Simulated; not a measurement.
# Os(0001) with 2 layers of random Os-W, 2x2: scattering by chemical disorder, part 2 of 2

Wanted: resistance against the alloy's length, first Os(0001) with 2 layers of random Os-W, 2x2.

unnamed code; plane-wave DFT, PBE, PAW files; ballistic transport by layer matching (Landauer), zero bias; PAW set soft_1.

So far. Step 2 (With 2 alloy layers): Over the solved energies the transmission per spin lies between 2.71 and 2.85, out of 4.53 channels of the lead on average (up to 4.55). The log calls the step of a lead's potential too much.

**3. With 6 alloy layers**

System of this step: Os(0001) with 6 layers of random Os-W, 2x2. The cell holds 64 atoms: 46 Os and 18 W. Its edges and angles: a = 5.468 Å, b = 5.468 Å, c = 34.558 Å, α = 90.0°, β = 90.0°, γ = 120.0°. It derives from Os. Regions: lead, 40 atoms (40 Os); scattering region, 24 atoms (6 Os and 18 W). The structure is stacked along c, and the current runs across the ab planes.

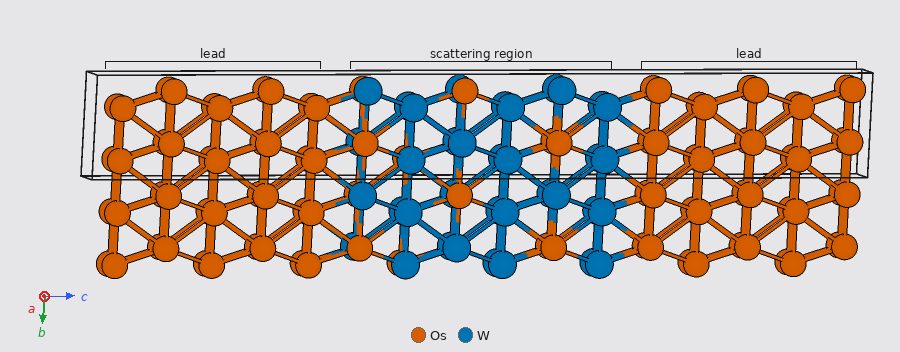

The cell of this step (osmium orange, tungsten blue). 1×2×1 cells are drawn.

The input, input.yaml:

```yaml
crystal:
  lattice:
    - [5.4682, 0.0, 0.0]
    - [-2.7341, 4.735600113, 0.0]
    - [0.0, 0.0, 34.5576]
  atoms:
    - { symbol: Os, position: [0.1666666667, 0.3333333333, 0.03125] }
    - { symbol: Os, position: [0.1666666667, 0.8333333333, 0.03125] }
    - { symbol: Os, position: [0.6666666667, 0.3333333333, 0.03125] }
    - { symbol: Os, position: [0.6666666667, 0.8333333333, 0.03125] }
    - { symbol: Os, position: [0.3333333333, 0.1666666667, 0.09375] }
    - { symbol: Os, position: [0.3333333333, 0.6666666667, 0.09375] }
    - { symbol: Os, position: [0.8333333333, 0.1666666667, 0.09375] }
    - { symbol: Os, position: [0.8333333333, 0.6666666667, 0.09375] }
    - { symbol: Os, position: [0.1666666667, 0.3333333333, 0.15625] }
    - { symbol: Os, position: [0.1666666667, 0.8333333333, 0.15625] }
    - { symbol: Os, position: [0.6666666667, 0.3333333333, 0.15625] }
    - { symbol: Os, position: [0.6666666667, 0.8333333333, 0.15625] }
    - { symbol: Os, position: [0.3333333333, 0.1666666667, 0.21875] }
    - { symbol: Os, position: [0.3333333333, 0.6666666667, 0.21875] }
    - { symbol: Os, position: [0.8333333333, 0.1666666667, 0.21875] }
    - { symbol: Os, position: [0.8333333333, 0.6666666667, 0.21875] }
    - { symbol: Os, position: [0.1666666667, 0.3333333333, 0.28125] }
    - { symbol: Os, position: [0.1666666667, 0.8333333333, 0.28125] }
    - { symbol: Os, position: [0.6666666667, 0.3333333333, 0.28125] }
    - { symbol: Os, position: [0.6666666667, 0.8333333333, 0.28125] }
    - { symbol: Os, position: [0.3333333333, 0.1666666667, 0.34375] }
    - { symbol: W, position: [0.3333333333, 0.6666666667, 0.34375] }
    - { symbol: W, position: [0.8333333333, 0.1666666667, 0.34375] }
    - { symbol: Os, position: [0.8333333333, 0.6666666667, 0.34375] }
    - { symbol: W, position: [0.1666666667, 0.3333333333, 0.40625] }
    - { symbol: Os, position: [0.1666666667, 0.8333333333, 0.40625] }
    - { symbol: W, position: [0.6666666667, 0.3333333333, 0.40625] }
    - { symbol: W, position: [0.6666666667, 0.8333333333, 0.40625] }
    - { symbol: W, position: [0.3333333333, 0.1666666667, 0.46875] }
    - { symbol: W, position: [0.3333333333, 0.6666666667, 0.46875] }
    - { symbol: Os, position: [0.8333333333, 0.1666666667, 0.46875] }
    - { symbol: W, position: [0.8333333333, 0.6666666667, 0.46875] }
    - { symbol: W, position: [0.1666666667, 0.3333333333, 0.53125] }
    - { symbol: W, position: [0.1666666667, 0.8333333333, 0.53125] }
    - { symbol: W, position: [0.6666666667, 0.3333333333, 0.53125] }
    - { symbol: W, position: [0.6666666667, 0.8333333333, 0.53125] }
    - { symbol: W, position: [0.3333333333, 0.1666666667, 0.59375] }
    - { symbol: Os, position: [0.3333333333, 0.6666666667, 0.59375] }
    - { symbol: W, position: [0.8333333333, 0.1666666667, 0.59375] }
    - { symbol: Os, position: [0.8333333333, 0.6666666667, 0.59375] }
    - { symbol: W, position: [0.1666666667, 0.3333333333, 0.65625] }
    - { symbol: W, position: [0.1666666667, 0.8333333333, 0.65625] }
    - { symbol: W, position: [0.6666666667, 0.3333333333, 0.65625] }
    - { symbol: W, position: [0.6666666667, 0.8333333333, 0.65625] }
    - { symbol: Os, position: [0.3333333333, 0.1666666667, 0.71875] }
    - { symbol: Os, position: [0.3333333333, 0.6666666667, 0.71875] }
    - { symbol: Os, position: [0.8333333333, 0.1666666667, 0.71875] }
    - { symbol: Os, position: [0.8333333333, 0.6666666667, 0.71875] }
    - { symbol: Os, position: [0.1666666667, 0.3333333333, 0.78125] }
    - { symbol: Os, position: [0.1666666667, 0.8333333333, 0.78125] }
    - { symbol: Os, position: [0.6666666667, 0.3333333333, 0.78125] }
    - { symbol: Os, position: [0.6666666667, 0.8333333333, 0.78125] }
    - { symbol: Os, position: [0.3333333333, 0.1666666667, 0.84375] }
    - { symbol: Os, position: [0.3333333333, 0.6666666667, 0.84375] }
    - { symbol: Os, position: [0.8333333333, 0.1666666667, 0.84375] }
    - { symbol: Os, position: [0.8333333333, 0.6666666667, 0.84375] }
    - { symbol: Os, position: [0.1666666667, 0.3333333333, 0.90625] }
    - { symbol: Os, position: [0.1666666667, 0.8333333333, 0.90625] }
    - { symbol: Os, position: [0.6666666667, 0.3333333333, 0.90625] }
    - { symbol: Os, position: [0.6666666667, 0.8333333333, 0.90625] }
    - { symbol: Os, position: [0.3333333333, 0.1666666667, 0.96875] }
    - { symbol: Os, position: [0.3333333333, 0.6666666667, 0.96875] }
    - { symbol: Os, position: [0.8333333333, 0.1666666667, 0.96875] }
    - { symbol: Os, position: [0.8333333333, 0.6666666667, 0.96875] }
kpoints:
  mp_grid: { grid: [5, 5, 1] }
hamiltonian:
  xc: pbe
  pseudopotentials: { kind: paw, paw: { folder: soft_1 } }
scf:
  occupations: { method: fermi_dirac, width: 0.1 }
output:
  transmission:
    leads: [[0, 8]]
    kmesh: [10, 10]
    e_range: [-0.05, 0.05]
    de: 0.05
  write_potential: true
  write_density: true
  volumetric_format: npy
```

Command:

```
$ dft run input.yaml --threads 4 --pin off --max-ram 15360MiB --backend cpu --events-out ev --progress --plain --runs-dir out
```

Numbers of over 12 decimals in the logs are rounded to 6 here.

The program printed:

```text
[...]
Crystal: 64 atoms, lattice volume = 894.876 Å³
Basis set: ecut = 420 eV, 17377 PW (Γ)
Bands: 593, of which v1, the nominal top of the filled ones, is band 494 counted from 1 (493 counted from 0)
Symmetry: 1 space group operations
[...]
k-points: 13 of 25 (time reversal used)
[...]
SCF iter   1: F=—  HF=-710702.192215 eV  |F-HF|=—  |Δ(HF+E_count)|=         —  Δρ=7.00e-2  dr2=1.61e3  ethr=3.10e-3  ⟨swp⟩=5.0  Hψ=24135  notcnv=0  defer=57
[...]
SCF iter  10: F=-710686.443411 eV  HF=-710686.443411 eV  |F-HF|=2.53e-8  |Δ(HF+E_count)|=   3.96e-8  Δρ=4.97e-7  dr2=2.70e-8  ethr=1.01e-11  ⟨swp⟩=7.5  Hψ=20869  notcnv=0
SCF 1 converged in 10 iterations: F = -710686.443411 eV  dr2 = 2.70e-8
[...]
transmission: 324 of 3224 steps passed
transmission: 646 of 3224 steps passed
[...]
transmission: 3224 of 3224 steps passed
SCF converged after 10 iterations
Free energy (F): -710686.443411 eV
[...]
Internal energy: -710684.785220 eV  (E = F + TS)
E sigma→0 (E₀):  -710685.614316 eV
Entropy (-TS):   -1.658191 eV (-25.909 meV/atom)
Fermi energy:    25.776810 eV
[...]
--- Band table (eV; the first three rows and the last of 13) ---
  k-point 0: bands = [... 490 lower, 26.3738, 26.4023, 26.4218, 26.4664, 26.5151, 26.5445, 26.5566, 26.5638, ... 95 higher]
  k-point 1: bands = [... 490 lower, 25.9125, 25.9431, 25.9579, 25.9750, 26.0589, 26.0681, 26.1986, 26.2103, ... 95 higher]
  k-point 2: bands = [... 490 lower, 25.5172, 25.5642, 25.5730, 25.5891, 25.6248, 25.6861, 25.6986, 25.7294, ... 95 higher]
  k-point 12: bands = [... 490 lower, 25.5287, 25.5764, 25.6089, 25.7058, 25.7928, 25.8029, 25.8595, 25.8791, ... 95 higher]
--- Transmission ---
  basis      : 223 plane waves across, 62 finite elements along
  points     : 52, standing for a mesh of 10 x 10
[...]
channels       : 4.550000e0 a spin
[...]
junction   : crystal 0 to crystal 0, 0.70 to 30.94 Å
    transmission   : 1.811939e0 a spin
[...]
```

It took 21 min on 4 threads of Arm Neoverse V1, shared host; peak memory 10 GiB; 80 min of CPU time.

Numbers from this step:

- free energy: -710686.4434 eV
- energy at zero smearing: -710685.6143 eV
- Fermi energy: 25.78 eV
- transmission per spin nearest the Fermi level: 1.812
- step of the lead's potential: 48.7 meV

Per spin. The transmission, zone mean by energy, zero at the Fermi level:

| energy (eV) | transmission, zone mean |
| --- | --- |
| -0.0500 | 1.81 |
| 0.0000 | 1.81 |
| 0.0500 | 1.73 |

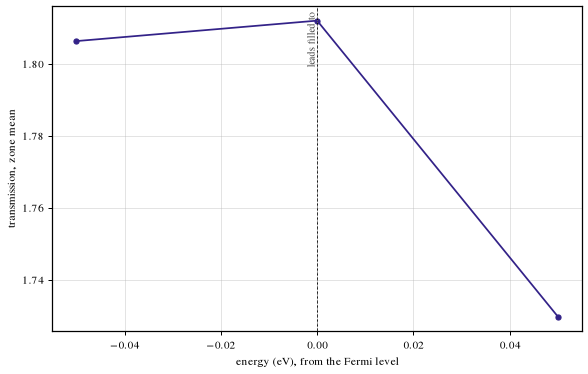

Transmission, zone mean against energy.

Over the solved energies the transmission per spin lies between 1.73 and 1.81, out of 4.53 channels of the lead on average (up to 4.55). The log calls the step of a lead's potential too much.

**4. With 10 alloy layers**

System of this step: Os(0001) with 10 layers of random Os-W, 2x2. The cell holds 80 atoms: 50 Os and 30 W. Its edges and angles: a = 5.468 Å, b = 5.468 Å, c = 43.197 Å, α = 90.0°, β = 90.0°, γ = 120.0°. It derives from Os. Regions: lead, 40 atoms (40 Os); scattering region, 40 atoms (30 W and 10 Os). The structure is stacked along c, and the current runs across the ab planes.

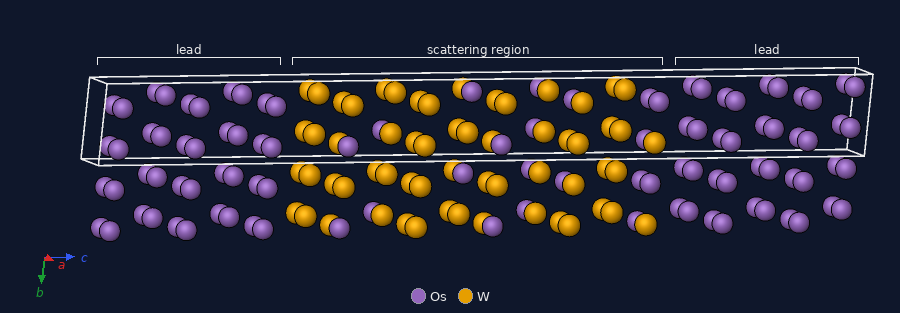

The cell of this step (osmium purple, tungsten orange). 1×2×1 cells are drawn.

The input, input.yaml:

```yaml
crystal:
  lattice:
    - [5.4682, 0.0, 0.0]
    - [-2.7341, 4.735600113, 0.0]
    - [0.0, 0.0, 43.197]
  atoms:
    - { symbol: Os, position: [0.1666666667, 0.3333333333, 0.025] }
    - { symbol: Os, position: [0.1666666667, 0.8333333333, 0.025] }
    - { symbol: Os, position: [0.6666666667, 0.3333333333, 0.025] }
    - { symbol: Os, position: [0.6666666667, 0.8333333333, 0.025] }
    - { symbol: Os, position: [0.3333333333, 0.1666666667, 0.075] }
    - { symbol: Os, position: [0.3333333333, 0.6666666667, 0.075] }
    - { symbol: Os, position: [0.8333333333, 0.1666666667, 0.075] }
    - { symbol: Os, position: [0.8333333333, 0.6666666667, 0.075] }
    - { symbol: Os, position: [0.1666666667, 0.3333333333, 0.125] }
    - { symbol: Os, position: [0.1666666667, 0.8333333333, 0.125] }
    - { symbol: Os, position: [0.6666666667, 0.3333333333, 0.125] }
    - { symbol: Os, position: [0.6666666667, 0.8333333333, 0.125] }
    - { symbol: Os, position: [0.3333333333, 0.1666666667, 0.175] }
    - { symbol: Os, position: [0.3333333333, 0.6666666667, 0.175] }
    - { symbol: Os, position: [0.8333333333, 0.1666666667, 0.175] }
    - { symbol: Os, position: [0.8333333333, 0.6666666667, 0.175] }
    - { symbol: Os, position: [0.1666666667, 0.3333333333, 0.225] }
    - { symbol: Os, position: [0.1666666667, 0.8333333333, 0.225] }
    - { symbol: Os, position: [0.6666666667, 0.3333333333, 0.225] }
    - { symbol: Os, position: [0.6666666667, 0.8333333333, 0.225] }
    - { symbol: W, position: [0.3333333333, 0.1666666667, 0.275] }
    - { symbol: W, position: [0.3333333333, 0.6666666667, 0.275] }
    - { symbol: W, position: [0.8333333333, 0.1666666667, 0.275] }
    - { symbol: W, position: [0.8333333333, 0.6666666667, 0.275] }
    - { symbol: W, position: [0.1666666667, 0.3333333333, 0.325] }
    - { symbol: W, position: [0.1666666667, 0.8333333333, 0.325] }
    - { symbol: W, position: [0.6666666667, 0.3333333333, 0.325] }
    - { symbol: Os, position: [0.6666666667, 0.8333333333, 0.325] }
    - { symbol: W, position: [0.3333333333, 0.1666666667, 0.375] }
    - { symbol: Os, position: [0.3333333333, 0.6666666667, 0.375] }
    - { symbol: W, position: [0.8333333333, 0.1666666667, 0.375] }
    - { symbol: W, position: [0.8333333333, 0.6666666667, 0.375] }
    - { symbol: W, position: [0.1666666667, 0.3333333333, 0.425] }
    - { symbol: W, position: [0.1666666667, 0.8333333333, 0.425] }
    - { symbol: W, position: [0.6666666667, 0.3333333333, 0.425] }
    - { symbol: W, position: [0.6666666667, 0.8333333333, 0.425] }
    - { symbol: W, position: [0.3333333333, 0.1666666667, 0.475] }
    - { symbol: W, position: [0.3333333333, 0.6666666667, 0.475] }
    - { symbol: Os, position: [0.8333333333, 0.1666666667, 0.475] }
    - { symbol: W, position: [0.8333333333, 0.6666666667, 0.475] }
    - { symbol: W, position: [0.1666666667, 0.3333333333, 0.525] }
    - { symbol: W, position: [0.1666666667, 0.8333333333, 0.525] }
    - { symbol: W, position: [0.6666666667, 0.3333333333, 0.525] }
    - { symbol: Os, position: [0.6666666667, 0.8333333333, 0.525] }
    - { symbol: Os, position: [0.3333333333, 0.1666666667, 0.575] }
    - { symbol: Os, position: [0.3333333333, 0.6666666667, 0.575] }
    - { symbol: W, position: [0.8333333333, 0.1666666667, 0.575] }
    - { symbol: W, position: [0.8333333333, 0.6666666667, 0.575] }
    - { symbol: Os, position: [0.1666666667, 0.3333333333, 0.625] }
    - { symbol: W, position: [0.1666666667, 0.8333333333, 0.625] }
    - { symbol: W, position: [0.6666666667, 0.3333333333, 0.625] }
    - { symbol: W, position: [0.6666666667, 0.8333333333, 0.625] }
    - { symbol: W, position: [0.3333333333, 0.1666666667, 0.675] }
    - { symbol: W, position: [0.3333333333, 0.6666666667, 0.675] }
    - { symbol: W, position: [0.8333333333, 0.1666666667, 0.675] }
    - { symbol: W, position: [0.8333333333, 0.6666666667, 0.675] }
    - { symbol: Os, position: [0.1666666667, 0.3333333333, 0.725] }
    - { symbol: Os, position: [0.1666666667, 0.8333333333, 0.725] }
    - { symbol: Os, position: [0.6666666667, 0.3333333333, 0.725] }
    - { symbol: W, position: [0.6666666667, 0.8333333333, 0.725] }
    - { symbol: Os, position: [0.3333333333, 0.1666666667, 0.775] }
    - { symbol: Os, position: [0.3333333333, 0.6666666667, 0.775] }
    - { symbol: Os, position: [0.8333333333, 0.1666666667, 0.775] }
    - { symbol: Os, position: [0.8333333333, 0.6666666667, 0.775] }
    - { symbol: Os, position: [0.1666666667, 0.3333333333, 0.825] }
    - { symbol: Os, position: [0.1666666667, 0.8333333333, 0.825] }
    - { symbol: Os, position: [0.6666666667, 0.3333333333, 0.825] }
    - { symbol: Os, position: [0.6666666667, 0.8333333333, 0.825] }
    - { symbol: Os, position: [0.3333333333, 0.1666666667, 0.875] }
    - { symbol: Os, position: [0.3333333333, 0.6666666667, 0.875] }
    - { symbol: Os, position: [0.8333333333, 0.1666666667, 0.875] }
    - { symbol: Os, position: [0.8333333333, 0.6666666667, 0.875] }
    - { symbol: Os, position: [0.1666666667, 0.3333333333, 0.925] }
    - { symbol: Os, position: [0.1666666667, 0.8333333333, 0.925] }
    - { symbol: Os, position: [0.6666666667, 0.3333333333, 0.925] }
    - { symbol: Os, position: [0.6666666667, 0.8333333333, 0.925] }
    - { symbol: Os, position: [0.3333333333, 0.1666666667, 0.975] }
    - { symbol: Os, position: [0.3333333333, 0.6666666667, 0.975] }
    - { symbol: Os, position: [0.8333333333, 0.1666666667, 0.975] }
    - { symbol: Os, position: [0.8333333333, 0.6666666667, 0.975] }
kpoints:
  mp_grid: { grid: [5, 5, 1] }
hamiltonian:
  xc: pbe
  pseudopotentials: { kind: paw, paw: { folder: soft_1 } }
scf:
  occupations: { method: fermi_dirac, width: 0.1 }
output:
  transmission:
    leads: [[0, 8]]
    kmesh: [10, 10]
    e_range: [-0.05, 0.05]
    de: 0.05
  write_potential: true
  write_density: true
  volumetric_format: npy
```

The program printed:

```text
[...]
Crystal: 80 atoms, lattice volume = 1118.595 Å³
Basis set: ecut = 420 eV, 21739 PW (Γ)
Bands: 732, of which v1, the nominal top of the filled ones, is band 610 counted from 1 (609 counted from 0)
Symmetry: 1 space group operations
[...]
k-points: 13 of 25 (time reversal used)
[...]
SCF iter   1: F=—  HF=-880873.048009 eV  |F-HF|=—  |Δ(HF+E_count)|=         —  Δρ=7.15e-2  dr2=3.98e3  ethr=3.10e-3  ⟨swp⟩=5.0  Hψ=30124  notcnv=0  defer=102
[...]
SCF iter  11: F=-880851.192225 eV  HF=-880851.192225 eV  |F-HF|=1.51e-9  |Δ(HF+E_count)|=   1.40e-9  Δρ=1.14e-7  dr2=1.46e-9  ethr=6.35e-12  ⟨swp⟩=1.0  Hψ=18722  notcnv=0
SCF 1 converged in 11 iterations: F = -880851.192225 eV  dr2 = 1.46e-9
[...]
transmission: 387 of 3848 steps passed
transmission: 772 of 3848 steps passed
[...]
transmission: 3848 of 3848 steps passed
SCF converged after 11 iterations
Free energy (F): -880851.192225 eV
[...]
Internal energy: -880848.981965 eV  (E = F + TS)
E sigma→0 (E₀):  -880850.087095 eV
Entropy (-TS):   -2.210260 eV (-27.628 meV/atom)
Fermi energy:    25.700246 eV
[...]
--- Band table (eV; the first three rows and the last of 13) ---
  k-point 0: bands = [... 606 lower, 26.3073, 26.3388, 26.3739, 26.3952, 26.4149, 26.4587, 26.4771, 26.4873, ... 118 higher]
  k-point 1: bands = [... 606 lower, 25.8809, 25.9040, 25.9511, 25.9840, 26.0485, 26.0788, 26.1059, 26.1142, ... 118 higher]
  k-point 2: bands = [... 606 lower, 25.4684, 25.4929, 25.5104, 25.5130, 25.5557, 25.5732, 25.6195, 25.6232, ... 118 higher]
  k-point 12: bands = [... 606 lower, 25.4963, 25.5131, 25.5683, 25.5920, 25.6401, 25.6613, 25.7304, 25.7855, ... 118 higher]
--- Transmission ---
  basis      : 223 plane waves across, 74 finite elements along
  points     : 52, standing for a mesh of 10 x 10
[...]
channels       : 4.510000e0 a spin
[...]
junction   : crystal 0 to crystal 0, 0.70 to 39.58 Å
    transmission   : 1.524608e0 a spin
[...]
```

Wall time 35 min (4 threads); peak memory 8.4 GiB.

Numbers from this step:

```yaml
free_energy: -880851.1922 eV
energy_at_zero_smearing: -880850.0871 eV
fermi_energy: 25.70 eV
transmission_per_spin_nearest_the_fermi_level: 1.525
open_channels_per_spin_nearest_the_fermi_level: 4.51
step_of_the_lead_s_potential: 22.2 meV
```

Per spin. The transmission, zone mean by energy, zero at the Fermi level:

| energy (eV) | transmission, zone mean |
| --- | --- |
| -0.0500 | 1.44 |
| 0.0000 | 1.52 |
| 0.0500 | 1.57 |

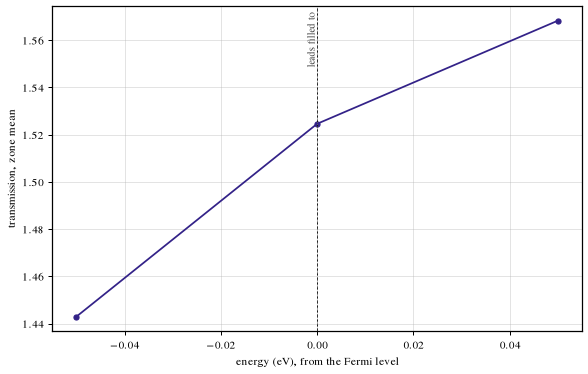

Transmission, zone mean against energy.

Over the solved energies the transmission per spin lies between 1.44 and 1.57, out of 4.52 channels of the lead on average (up to 4.55).

**5. Resistance against length**

This step: plane-wave DFT, PBE, PAW files; ballistic transport by layer matching (Landauer), zero bias; residual resistivity from the slope of the area resistance, atoms on the host's lattice; PAW set soft_1.

This step gave:

- resistivity: 58.45 µΩ cm
- intercept: 0.2657 fΩ m²
- scatter about the fit: 0.08086 fΩ m²

Resistance, by row:

| run | length (Å) | T | channels N | RA (fΩ m²) |
| --- | --- | --- | --- | --- |
| n2 | 4.32 | 2.789 | 4.533 | 0.4611 |
| n6 | 12.96 | 1.783 | 4.533 | 1.138 |
| n10 | 21.6 | 1.512 | 4.52 | 1.471 |

Table of area resistance by length of the alloy:

| length of the alloy (Å) | area resistance (fΩ m²) |
| --- | --- |
| 4.32 | 0.461 |
| 12.96 | 1.14 |
| 21.60 | 1.47 |

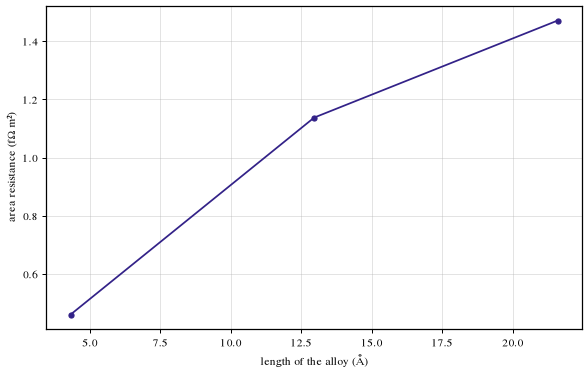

Area resistance against length of the alloy.

The area resistance goes from 0.46 to 1.5 fΩ m² between 4.3 and 21.6 Å, a slope of 58 µΩ cm.

By hand from the end points: (1.471 − 0.4611) fΩ m² / (21.60 − 4.32) Å = 58 µΩ cm, since 1 fΩ m² per Å is 1000 µΩ cm.

**6. Results**

* resistivity from the slope: 58.5 µΩ cm
* area resistance over 4.32 Å: 0.461 fΩ m²
* area resistance over 13.0 Å: 1.14 fΩ m²
* area resistance over 21.6 Å: 1.47 fΩ m²

In words: The slope gives 58 µΩ cm. The points scatter by 0.081 fΩ m² about the line, with one random draw a length in a 2x2 cell, so the slope is a rough value. Read with a model of isotropic scattering on a spherical Fermi surface and the lead's 1.4×10¹⁵ S/m², this slope means a mean free path near 9.6 Å (a rough figure, since the alloy's own channel count differs); over these lengths the model's slope is within 3 % of its bulk resistivity. The atoms sit on the host's lattice, so scattering by size misfit is left out. With 75 % of W, whose own structure is another, this is a hypothetical phase. Spin-orbit coupling is left out, which matters for Os and W. A lead's potential steps by up to 49 meV from period to period, which the log calls too much, so longer leads could move the result.

[Logs are printed without paths, hosts, clocks, repeated set-up lines and the standing remarks that a program may print on its own settings, such as how far it seeks lower states.]

[Hosts, paths, dates, database ids (printed as entryN), source tags and the programs' standing remarks are cut or masked in the printed files.]
